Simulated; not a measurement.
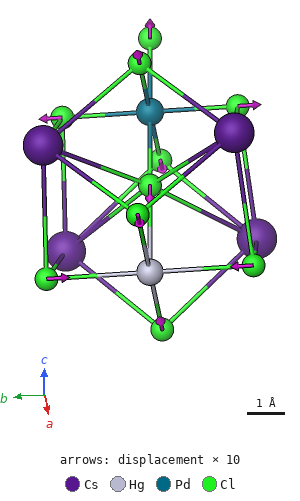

This is a relaxation of solid Cs$_{2}$HgPdCl$_{6}$ (built on the K2NaCrF6 type) (coarse preliminary run). The starting structure is drawn; purple arrows show the displacements (the part carried along by the change of the cell is left out), 10 times their true length.

Style: ball-and-stick. Shown: the atoms within 5.0 Å of the atom that moves most (axes of the conventional cell (4 times the calculation's cell)), from a free direction. Lengths and directions refer to the drawn axes.

Case: K2NaCrF6 type (Fm-3m, No. 225).

The calculation used DFT PBE, scalar-relativistic, plane waves, PAW. Set-up: plane-wave cutoff 420 eV; k-point mesh 4 × 4 × 4; occupations gaussian; smearing width 0.1 eV; no spin polarisation; cell and atoms relaxed; force threshold 0.04 eV/Å; at most 70 steps.

**Which element moves most?**

Chlorine: up to 0.066 Å, against 0.000 Å for caesium.

**What happened in the run?**

The largest moves relative to the cell, 0.066 Å, are those of Cl atoms. Cs and Pd and Hg stay in place. The volume changes by +1.1 %, with a = b = c 10.453 → 10.490 Å (+0.4 %). Some distances before and after: Cl–Pd 2.397 → 2.472 Å, Cl–Hg 2.830 → 2.774 Å, Cl–Cs 3.702 → 3.712 Å. Among the angles between lasting bonds that change: Cs–Cl–Cs 173.3° → 175.3°. The space group stays Fm-3m (No. 225). After 2 accepted moves (3 points after the start) the energy has fallen by 11.1 meV per atom. The largest force component goes from 0.49 to 0.019 eV/Å. The pressure goes from 1.33 to 0.05 GPa. At 1 point the geometry stayed and the basis and grid were re-selected for the new cell (energy shift of less than 0.05 meV per atom at most each time).

Time and hardware: the PBE cell relaxation behind this (10 atoms in its input) took 40 s (wall time) on one thread of Arm Neoverse V2, with a peak memory of 0.59 GiB. The command was `dft run input.yaml --threads 1 --pin off --max-ram 2560MiB --backend cpu --events-out ev --progress --plain --runs-dir out`. The host was shared, and the program was a development build.
